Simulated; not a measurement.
# PbO (model cell, started as zinc blende): a soft mode frozen in

Aim: this structure of PbO (model cell, started as zinc blende) is to be tested for unstable modes, and one is followed downhill.

Main program and level: unnamed code; DFT PBEsol, scalar-relativistic, plane waves, PAW.

The structure was built from a prototype and need not be the compound's stable phase.

**1. The structure**

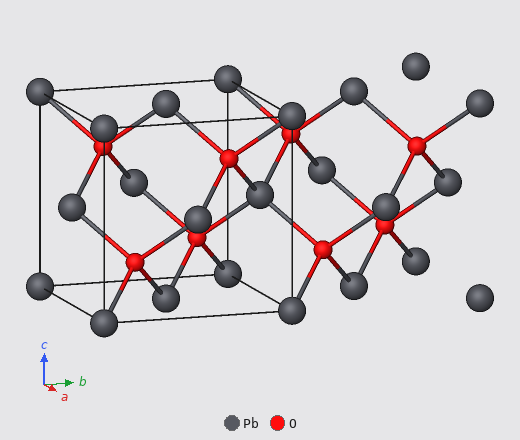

The starting structure, seen slightly off an axis (lead dark grey, oxygen red). 1×2×1 cells are drawn. This picture shows the conventional cell, with its axes. Bonds to atoms that aren't drawn are left out. Some periodic images of atoms are drawn too.

**2. Phonons on a q mesh**

The cell comes from relaxations at this level that are not shown. Stability and thermal properties need the whole zone. Linear response on a 4×4×4 q mesh gives force constants as far as a supercell of that size would, and the tensors from the zone-centre run are typed in so that the long-range dipole term is interpolated apart.

The input, input.yaml:

```yaml
crystal:
  lattice:
    - [0.0, 2.7862023436, 2.7862023436]
    - [2.7862023436, 0.0, 2.7862023436]
    - [2.7862023436, 2.7862023436, 0.0]
  atoms:
    - { symbol: Pb, position: [0.0, 0.0, 0.0] }
    - { symbol: O, position: [0.25, 0.25, 0.25] }
kpoints:
  mp_grid: { grid: [12, 12, 12] }
hamiltonian:
  xc: pbesol
scf:
  occupations: { method: fixed }
output:
  eigenvalues: true
phonons:
  method: dfpt
  qmesh: [4, 4, 4]
  temperatures: { t_max: 1000, t_step: 50 }
  qpath:
    path:
      - [[0.0, 0.0, 0.0], [-0.5, -0.5, 0.0], [-0.375, -0.375, 0.25]]
      - [[-0.375, 0.0, 0.375], [0.0, 0.0, 0.0], [0.0, 0.0, 0.5], [-0.5, -0.25, 0.25], [-0.5, -0.5, 0.0]]
    npoints: 10
  non_analytic_term:
    high_frequency_dielectric_tensor: [[8.7173, 0.0, 0.0], [0.0, 8.7173, 0.0], [0.0, 0.0, 8.7173]]
    born_effective_charges:
      - { species: Pb, tensor: [[2.1253, 0.0, 0.0], [0.0, 2.1253, 0.0], [0.0, 0.0, 2.1253]] }
      - { species: O, tensor: [[-2.1253, 0.0, 0.0], [0.0, -2.1253, 0.0], [0.0, 0.0, -2.1253]] }
    source: "zone-centre run at this cell"
```

The run is started by

```console
dft run input.yaml --threads 4 --pin off --max-ram 7168MiB --backend cpu --events-out ev --progress --plain --runs-dir out
```

Numbers of over 12 decimals in the logs are rounded to 6 here.

The program printed:

```text
Warning: phonons: the dynamical matrix that this run interpolates holds no multipole term above the dipole-dipole one, and a site of this crystal is no centre of inversion, so its interpolated transverse optical and acoustic branches and sound speeds can stay off near Gamma, and the density of states and the thermodynamics with them. What a run solves at a wave vector of phonons.qpoints, Gamma apart, where the deck admits one, is free of this, and under fd what a larger phonons.supercell samples
Engine: dft, x86_64-unknown-linux-gnu
Pseudopotentials: kind: paw
Pseudopotential: Pb, paw, valence charge 14, recommended cutoff 420 eV (normal), Pb.paw
Pseudopotential: O, paw, valence charge 6, recommended cutoff 420 eV (normal), O.paw
Functional definition: PBEsol
  exchange = pbesol_x
  correlation = pbesol_c
Crystal: 2 atoms, lattice volume = 43.258 Å³
Basis set: ecut = 420 eV, 869 PW (Γ), exchange–correlation on 54×54×54 points (8 copies of the dense FFT grid, shifted against one another)
Bands: 14, of which v1, the nominal top of the filled ones, is band 10 counted from 1 (9 counted from 0)
Symmetry: 24 space group operations
k-points: 72 of 1728 (time reversal used)
Non-local potential: Pb, projectors of the file, l = 0: 2, l = 1: 2, l = 2: 2, l = 3: 2
Non-local potential: O, projectors of the file, l = 0: 2, l = 1: 2, l = 2: 1
PAW form: soft (Blöchl's): semilocal exchange-correlation on the pseudo side does not see the compensation charge
PAW frozen core: Pb, regenerated for the run's functional, and the local potential with it (the file was generated under x = pbe(κ = 0.804, μ = 0.219515), c = pbe(β = 0.066725))
PAW frozen core: O, regenerated for the run's functional, and the local potential with it (the file was generated under x = pbe(κ = 0.804, μ = 0.219515), c = pbe(β = 0.066725))
PAW one-centre angular grid: Pb, 590 points (default); XC on 64 Gauss nodes
PAW one-centre angular grid: O, 110 points (default); XC on 64 Gauss nodes
Initial density: superposition of atomic densities (neutral atoms: chi_scale 0, normalization atom), corrected by the library's trained network
Initial wavefunctions: pseudopotential atomic-orbital guess
Functional: x = pbesol(κ = 0.804, μ = 0.123457), c = pbesol(β = 0.046)
SCF iter   1: F=—  HF=-12315.002850 eV  |F-HF|=—  |Δ(HF+E_count)|=         —  Δρ=1.96e-2  dr2=1.73e-1  ethr=1.77e-3  ⟨swp⟩=4.3  Hψ=4615  notcnv=0  defer=107
preconditioner: auto → none  [insulator: Δε(μ)=0.054 eV  Ē_g=16.554 eV  n_scr=14 (ndim 8)  ℏωp=25.2 eV  f_vac=0.078  ε∞_Penn≈3.3]
SCF iter   2: F=—  HF=-12315.028121 eV  |F-HF|=—  |Δ(HF+E_count)|=   2.53e-2  Δρ=2.58e-2  dr2=2.83e-1  ethr=8.65e-4  ⟨swp⟩=2.3  Hψ=2507  notcnv=0  defer=114
SCF iter   3: F=—  HF=-12314.972963 eV  |F-HF|=—  |Δ(HF+E_count)|=   5.52e-2  Δρ=5.98e-3  dr2=1.48e-2  ethr=8.65e-4  ⟨swp⟩=2.0  Hψ=1355  notcnv=0  defer=121
SCF iter   4: F=—  HF=-12314.970359 eV  |F-HF|=—  |Δ(HF+E_count)|=   2.60e-3  Δρ=6.88e-4  dr2=2.83e-4  ethr=7.40e-5  ⟨swp⟩=2.3  Hψ=1883  notcnv=0  defer=131
SCF iter   5: F=—  HF=-12314.970322 eV  |F-HF|=—  |Δ(HF+E_count)|=   3.77e-5  Δρ=1.11e-4  dr2=4.83e-6  ethr=1.41e-6  ⟨swp⟩=2.1  Hψ=1262  notcnv=0  defer=127
SCF iter   6: F=—  HF=-12314.970325 eV  |F-HF|=—  |Δ(HF+E_count)|=   3.12e-6  Δρ=1.18e-5  dr2=6.44e-8  ethr=2.41e-8  ⟨swp⟩=2.0  Hψ=1310  notcnv=0  defer=62
SCF iter   7: F=—  HF=-12314.970326 eV  |F-HF|=—  |Δ(HF+E_count)|=   1.63e-6  Δρ=2.43e-6  dr2=1.95e-9  ethr=3.22e-10  ⟨swp⟩=2.0  Hψ=1315  notcnv=0  defer=30
SCF iter   8: F=—  HF=-12314.970326 eV  |F-HF|=—  |Δ(HF+E_count)|=   1.91e-9  Δρ=2.14e-7  dr2=1.29e-11  ethr=9.74e-12  ⟨swp⟩=2.1  Hψ=1373  notcnv=0  defer=30
SCF iter   9: F=-12314.970326 eV  HF=-12314.970326 eV  |F-HF|=0.00e0  |Δ(HF+E_count)|=  3.64e-12  Δρ=2.87e-8  dr2=5.15e-13  ethr=1.00e-12  ⟨swp⟩=7.3  Hψ=5562  notcnv=0
SCF 1 converged in 9 iterations: F = -12314.970326 eV  dr2 = 5.15e-13
  greatest PAW one-centre occupation: 0.981 electrons in one spin orbital (limit 2), on the Pb atom at site 0 (counted from 0), in its partial waves of l = 2
NSCF: frozen V_eff on 72 k-points
NSCF: frozen V_eff on 163 k-points
DFPT response loops at q = (0, 0, 0) (fractional): preconditioner auto → none (the input reference at scf.mixing.eps_inf says where Resta's filter doesn't serve); β = 0.50; Broyden in place of MSR1
NSCF: frozen V_eff on 1872 k-points
DFPT response loops at q = (0, 0, 0.25) (fractional): preconditioner auto → Resta (q_TF=auto, 2.399 Å⁻¹)  ε∞=13.9 (no band partly filled); β = 1.00, the filter's whole step (`scf.mixing.beta` (0.50) is not read by the response loops at its default; to damp them type it under 1.00, their step now; it binds the ground state too); Broyden in place of MSR1
NSCF: frozen V_eff on 952 k-points
DFPT response loops at q = (0, 0, -0.5) (fractional): mixed as the last ones told, above
NSCF: frozen V_eff on 1020 k-points
DFPT response loops at q = (0, 0.25, 0.25) (fractional): mixed as the last ones told, above
NSCF: frozen V_eff on 3456 k-points
DFPT response loops at q = (0, 0.25, -0.5) (fractional): mixed as the last ones told, above
NSCF: frozen V_eff on 1872 k-points
DFPT response loops at q = (0, 0.25, -0.25) (fractional): mixed as the last ones told, above
NSCF: frozen V_eff on 560 k-points
DFPT response loops at q = (0, -0.5, -0.5) (fractional): mixed as the last ones told, above
NSCF: frozen V_eff on 1020 k-points
DFPT response loops at q = (0.25, -0.5, -0.25) (fractional): mixed as the last ones told, above
SCF converged after 9 iterations
Free energy (F): -12314.970326 eV
Harris-Foulkes:  -12314.970326 eV  (|F-HF|=0.00e0)
Internal energy: -12314.970326 eV  (E = F + TS)
E sigma→0 (E₀):  -12314.970326 eV
Fermi energy:    7.819108 eV
--- Per-component energies (eV) ---
  E_band       = -71.788660
  E_kinetic    = 460.802703
  E_local      = -1521.186268  (includes V_loc(G=0)·N_el)
  E_nonlocal   = 400.514308
  E_hartree    = 590.448632
  E_xc         = -292.049946
  E_vxc        = -226.235744  (∫ρ·V_xc dr)
  E_paw        = -10405.190289  (= ΣΔE_a)
  E_vpaw       = -366.583290  (= ΣTr[D̂ρ^β])
  E_aug_tail   = 0.002373  (compensation charges beyond the density's cutoff)
  E_ewald      = -1548.409244
  E_core_change = 0.097405  (= ΣΔE_core)
  E_smearing   = -0.000000  (= −TS)
  E_closure    = 0.000000  (closes the sum)
  Σ components = -12314.970326   (vs F -12314.970326, Δ=0.00e0)
--- Band table (eV; the first three rows and the last of 72) ---
  k-point 0: bands = [... 6 lower, 0.9497, 5.4513, 5.4513, 5.4513, 13.0827, 13.0827, 13.0827, 15.8865]
  k-point 1: bands = [... 6 lower, 0.8864, 5.4164, 5.4164, 5.4817, 12.4547, 13.1175, 13.1175, 16.5848]
  k-point 2: bands = [... 6 lower, 0.7066, 5.3234, 5.3234, 5.5492, 11.4758, 13.1969, 13.1969, 17.2516]
  k-point 71: bands = [... 6 lower, -0.0836, 3.7933, 3.8725, 7.8191, 10.1453, 11.0766, 12.9365, 16.5007]
--- Phonons (Γ-DFPT): 2 representative perturbations + reference (Σ response iterations 7) ---
  ASR residual: 3.147e-5 → 0.000e0 eV/Å²; symmetrization residual: 1.220e-6 eV/Å²
  ASR residual per site (eV/Å²): 3.15e-5 2.91e-5
  Γ frequencies (cm⁻¹): 0.00 0.00 0.00 252.39 252.39 252.39
--- Phonons (arbitrary-q DFPT): 8 irreducible q on the 4×4×4 mesh ---
  q = [0.0000, 0.0000, 0.0000] (star 1, of the zone-centre solve; hermiticity 7.01e-7, symmetrization 1.32e-12): -0.00 0.00 0.00 252.39 252.39 252.39
  q = [0.0000, 0.0000, 0.2500] (star 8, 2 solved perturbations on 936 of 1728 k-point pairs; hermiticity 7.26e-7, symmetrization 7.14e-13): -1.35 -1.35 73.01 234.38 234.38 318.68
  q = [0.0000, 0.0000, -0.5000] (star 4, 2 solved perturbations on 476 of 1728 k-point pairs; hermiticity 1.32e-7, symmetrization 5.17e-13): 13.74 13.74 120.67 207.53 207.53 305.68
  q = [0.0000, 0.2500, 0.2500] (star 6, 4 solved perturbations in 1608 linear systems a pass and spin channel, the states on 510 of 1728 k-point pairs; hermiticity 1.06e-6, symmetrization 1.98e-13): -56.01 -56.01 82.34 168.66 168.66 346.57
  q = [0.0000, 0.2500, -0.5000] (star 24, 4 solved perturbations in 5328 linear systems a pass and spin channel, the states on 1728 of 1728 k-point pairs; hermiticity 4.35e-7, symmetrization 2.05e-13): -73.11 -64.15 113.20 124.90 140.53 329.94
  q = [0.0000, 0.2500, -0.2500] (star 12, 4 solved perturbations in 2892 linear systems a pass and spin channel, the states on 936 of 1728 k-point pairs; hermiticity 1.12e-6, symmetrization 1.42e-12): -58.23 4.81 99.28 144.42 203.39 320.52
  q = [0.0000, -0.5000, -0.5000] (star 3, 4 solved perturbations in 886 linear systems a pass and spin channel, the states on 280 of 1728 k-point pairs; hermiticity 5.90e-7, symmetrization 2.45e-13): -140.56 -140.56 97.14 97.14 118.57 344.07
  q = [0.2500, -0.5000, -0.2500] (star 6, 4 solved perturbations in 1544 linear systems a pass and spin channel, the states on 510 of 1728 k-point pairs; hermiticity 5.93e-7, symmetrization 3.84e-13): -119.75 -90.22 104.75 114.93 118.74 323.39
  sum rule: each row above includes the acoustic sum rule's correction from the zone centre's row sums; it moved no ω² by more than (0.70 cm⁻¹)²
  mesh force constants: q→R imaginary residual 8.60e-19; ASR residual 3.147e-5 → 0.000e0 eV/Å²; symmetrization residual 5.329e-15 eV/Å²
  interpolated dispersion: 63 rows × 6 modes
  density of states and harmonic sums: on the 20×20×20 q-mesh, interpolated from the force constants of a 4×4×4 supercell (with the dipole–dipole term of supplied tensors)
  largest difference from the sums on the solved wave vectors: F 1.95e-2 eV, S 1.97e-5 and C_V 1.41e-6 eV/K
  zero-point energy: 0.046772 eV/cell   skipped modes (ω ≤ 0): 432, of them read as no rigid motion or as one in doubt: 429 (1.704e0 modes/cell left out, lowest -140.56 cm⁻¹)   left out of the sums: 2.84e-1 of the cell's modes: C_V's classical limit lies that fraction below 3 k_B per atom; for a crystal, a wire or a layer, F and S can be off by more, and a phonons.interpolated_qmesh denser along its periods is the remedy for the sampling
```

Run time: 2 min. Hardware: 4 threads of Intel Xeon 6975P-C (Granite Rapids), shared host; peak memory 2.5 GiB; 7.6 min of CPU time.

Numbers from this step:

```
gap on the k-mesh                                       : 0.3120 eV
volume per atom                                         : 21.63 Å³
sum-rule residual before enforcement                    : 3.15e-5 eV/Å²
lowest frequency on the path                            : -140.6 cm⁻¹
point group                                             : -43m
highest frequency on the path or at a solved wavevector : 348 cm⁻¹
highest optical mode at the zone centre (no LO-TO term) : 252.4 cm⁻¹
lowest optical zone-centre mode                         : 252.4 cm⁻¹
lowest mode on the q mesh (acoustic modes at Γ apart)   : -140.6 cm⁻¹
```

Frequencies (cm⁻¹) solved at each irreducible wavevector; negative means imaginary. Frequencies by wavevector, by row:

```tsv
q in reciprocal lattice units	star	mode 1	mode 2	mode 3	mode 4	mode 5	mode 6
0 0 0	1	0	0	0	252.4	252.4	252.4
0 0 0.25	8	-1.4	-1.4	73	234.4	234.4	318.7
0 0 -0.5	4	13.7	13.7	120.7	207.5	207.5	305.7
0 0.25 0.25	6	-56	-56	82.3	168.7	168.7	346.6
0 0.25 -0.5	24	-73.1	-64.2	113.2	124.9	140.5	329.9
0 0.25 -0.25	12	-58.2	4.8	99.3	144.4	203.4	320.5
0 -0.5 -0.5	3	-140.6	-140.6	97.1	97.1	118.6	344.1
0.25 -0.5 -0.25	6	-119.8	-90.2	104.8	114.9	118.7	323.4
```

Interpolated from a 4×4×4 q mesh, with the LO-TO term (at Γ the limit along the path; where Γ stands inside the path, tables give the limit on arrival). The phonon branches at the labelled points (cm⁻¹):

```tsv
point	branch 1	branch 2	branch 3	branch 4	branch 5	branch 6
Γ	0	0	0	252	252	322
X	-141	-141	97	97	119	344
U	-130	-84	104	120	123	333
jump to K	-130	-84	104	120	123	333
Γ	0	0	0	252	252	322
L	14	14	121	208	208	306
W	-120	-90	105	115	119	323
X	-141	-141	97	97	119	344
```

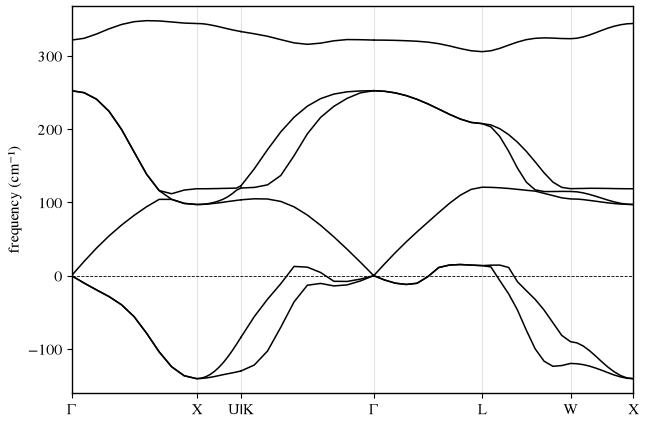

Phonon branches along the path.

Symmetry leaves 8 wavevectors to solve. The lowest mode among them, the acoustic zeros apart, lies at q = (0, -0.5, -0.5) and is imaginary, 140.6i cm⁻¹, so the energy falls along it.

**3. The mode frozen in, largest atomic shift 0 Å**

The mode followed lies at q = (0, -0.5, -0.5) with frequency 140.6i cm⁻¹ and is 2-fold degenerate, the softest among the wavevectors solved. At small amplitude the distorted cell has space group no. 4 by a symmetry search on the positions. The undistorted cell that holds it gives the zero of energy on the same k mesh.

System of this step: PbO (model cell, started as zinc blende). It takes space group F-43m (No. 216, cubic). Conventional cell: a = 5.572 Å, b = 5.572 Å, c = 5.572 Å, α = 90.00°, β = 90.00°, γ = 90.00°. Pb has 4 O at 2.41 Å nearest. Nearest to O lie 4 Pb at 2.41 Å. Farther neighbours and most contacts between anions are not listed.

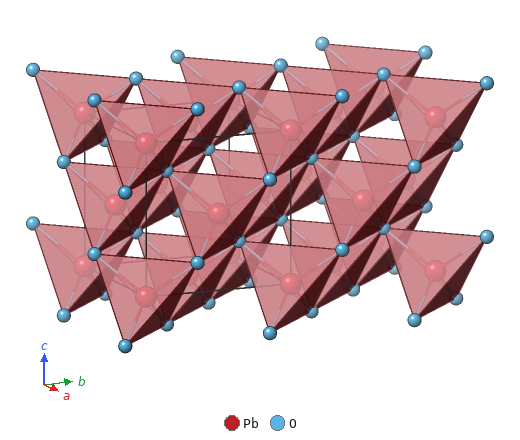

The cell of this step (lead red, oxygen blue). 1×2×1 conventional cells are drawn. Some periodic images of atoms are drawn too.

The input, input.yaml:

```yaml
crystal:
  lattice:
    - [0.0, -2.7862023436, -2.7862023436]
    - [0.0, 2.7862023436, -2.7862023436]
    - [5.5724046872, 0.0, 0.0]
  atoms:
    - { symbol: Pb, position: [0.5, 0.5, 0.5] }
    - { symbol: Pb, position: [0.0, 0.0, 0.0] }
    - { symbol: O, position: [0.0, 0.5, 0.75] }
    - { symbol: O, position: [0.5, 0.0, 0.25] }
kpoints:
  mp_grid: { grid: [8, 8, 6] }
hamiltonian:
  xc: pbesol
scf:
  occupations: { method: gaussian, width: 0.02 }
output:
  forces: true
  stress: true
  eigenvalues: true
```

The program printed:

```text
[...]
Crystal: 4 atoms, lattice volume = 86.516 Å³
Basis set: ecut = 420 eV, 1715 PW (Γ), exchange–correlation on 54×54×80 points (8 copies of the dense FFT grid, shifted against one another)
Bands: 24, of which v1, the nominal top of the filled ones, is band 20 counted from 1 (19 counted from 0)
Symmetry: 16 space group operations
[...]
k-points: 60 of 384 (time reversal used)
[...]
--- Band table (eV; the first three rows and the last of 60) ---
  k-point 0: bands = [... 16 lower, 5.4516, 5.4516, 5.4516, 7.6326, 8.1312, 13.0828, 13.0828, 13.0828]
  k-point 1: bands = [... 16 lower, 5.3574, 5.3574, 5.5885, 7.3736, 8.4589, 12.3182, 13.1006, 13.1006]
  k-point 2: bands = [... 16 lower, 5.1072, 5.1072, 5.9523, 6.9355, 9.1090, 11.0958, 13.1709, 13.1709]
  k-point 59: bands = [... 16 lower, 3.8727, 3.8727, 7.8194, 7.8194, 10.1455, 10.1455, 11.0766, 11.0766]
[key lines of the parts left out:]
SCF converged after 8 iterations
Free energy (F): -24629.940760 eV
Fermi energy:    7.975734 eV
P = ⅓ Tr σ = -0.0041 GPa (-0.041 kbar)
```

It took 1.8 s on 4 threads; peak memory 0.44 GiB; 6.2 s of CPU time.

Numbers from this step:

```yaml
pressure: -0.004126 GPa
gap_on_the_k_mesh: 0.3119 eV
energy_from_the_undistorted_cell: 0 meV/atom
```

At this level the gap is 0.31 eV on the k-mesh of the self-consistent run, which can miss the band edges.

**4. The mode frozen in, largest atomic shift 0.32 Å**

The atoms are moved along the unstable eigenvector, the largest shift by 0.32 Å, with the cell fixed.

input.yaml, the sections that differ from step 3:

```yaml
crystal:
  lattice:
    - [0.0, -2.7862023436, -2.7862023436]
    - [0.0, 2.7862023436, -2.7862023436]
    - [5.5724046872, 0.0, 0.0]
  atoms:
    - { symbol: Pb, position: [0.5060598954, 0.5015392703, 0.5] }
    - { symbol: Pb, position: [-0.0060598954, -0.0015392703, 0.0] }
    - { symbol: O, position: [0.0787127813, 0.4800062151, 0.75] }
    - { symbol: O, position: [0.4212872187, 0.0199937849, 0.25] }
# kpoints, hamiltonian, scf, output: as in step 3
```

The program printed:

```text
[...]
Crystal: 4 atoms, lattice volume = 86.516 Å³
Basis set: ecut = 420 eV, 1715 PW (Γ), exchange–correlation on 54×54×80 points (8 copies of the dense FFT grid, shifted against one another)
Bands: 24, of which v1, the nominal top of the filled ones, is band 20 counted from 1 (19 counted from 0)
Symmetry: 2 space group operations
[...]
k-points: 136 of 384 (time reversal used)
[...]
--- Band table (eV; the first three rows and the last of 136) ---
  k-point 0: bands = [... 16 lower, 5.3627, 5.4320, 5.5048, 7.4485, 8.2373, 12.0743, 12.9810, 13.1811]
  k-point 1: bands = [... 16 lower, 5.2826, 5.3412, 5.6168, 7.1278, 8.6220, 11.7285, 12.9730, 13.3209]
  k-point 2: bands = [... 16 lower, 5.0489, 5.0969, 5.8991, 6.6689, 9.2950, 10.9372, 13.0457, 13.4181]
  k-point 135: bands = [... 16 lower, 3.9060, 3.9060, 7.3490, 7.3490, 10.3985, 10.3985, 10.9929, 10.9929]
[key lines of the parts left out:]
SCF converged after 8 iterations
Free energy (F): -24629.996026 eV
Fermi energy:    7.901266 eV
P = ⅓ Tr σ = 0.3429 GPa (3.429 kbar)
```

The job ended after 3.2 s (4 threads; peak memory 0.53 GiB; 12 s of CPU time).

This step gave:

```yaml
pressure: 0.3429 GPa
gap_on_the_k_mesh: 0.6725 eV
energy_from_the_undistorted_cell: -13.82 meV/atom
```

The energy, extrapolated to zero smearing, is -13.82 meV/atom against the undistorted cell.

The run ends at a pressure of 0.34 GPa, with forces up to 0.68 eV/Å.

**5. Energy along the mode, all amplitudes (two of the runs are shown above)**

An imaginary frequency means negative curvature, so the energy should fall and then rise again as anharmonic terms take over.

Numbers from this step:

```yaml
depth_at_the_lowest_point_sampled: 13.82 meV/atom
largest_atomic_shift_at_that_point: 0.32 Å
```

The energy from the parent by largest atomic shift:

```tsv
largest atomic shift (Å)	energy from the parent (meV/atom)
0.000	0
0.040	-0.5
0.080	-1.93
0.140	-5.38
0.220	-10.7
0.320	-13.8
0.450	0.091
0.600	62.6
```

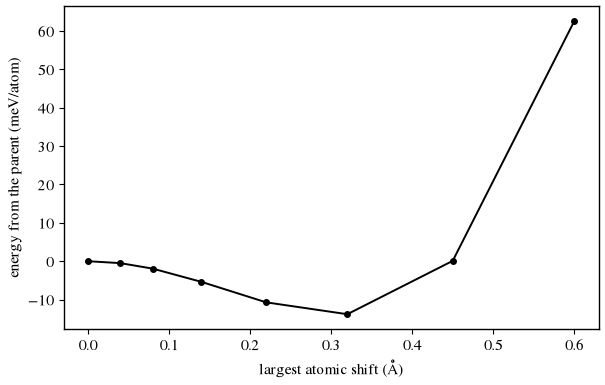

Energy from the parent, plotted against largest atomic shift.

Displacement at unit largest shift by atom:

```tsv
atom	x (Å)	y (Å)	z (Å)	size
Pb1	0.000	-0.039	-0.066	0.077
Pb2	0.000	0.039	0.066	0.077
O3	0.000	-0.859	-0.511	1.000
O4	0.000	0.859	0.511	1.000
```

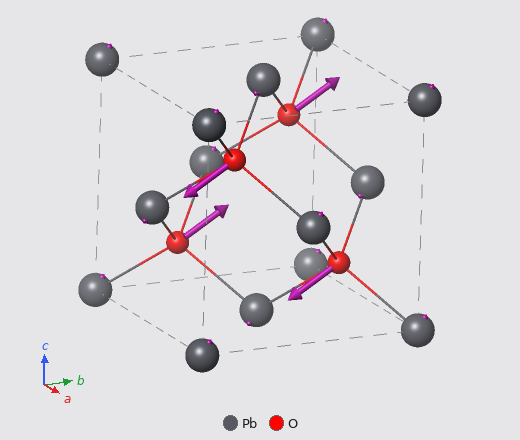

Displacement at unit largest shift as arrows, the longest 1.000 Å. Bonds to atoms that aren't drawn are left out. Some periodic images of atoms are drawn too.

The lowest of the steps tried is at 0.32 Å, 13.8 meV/atom below the parent; the bottom of the well need not coincide with a step.

(Continued in part 2 of 3.)

[Logs are printed without paths, hosts, clocks, repeated set-up lines and the standing remarks that a program may print on its own settings, such as how far it seeks lower states.]

[Hosts, paths, dates, database ids (printed as entryN), source tags and the programs' standing remarks are cut or masked in the printed files.]
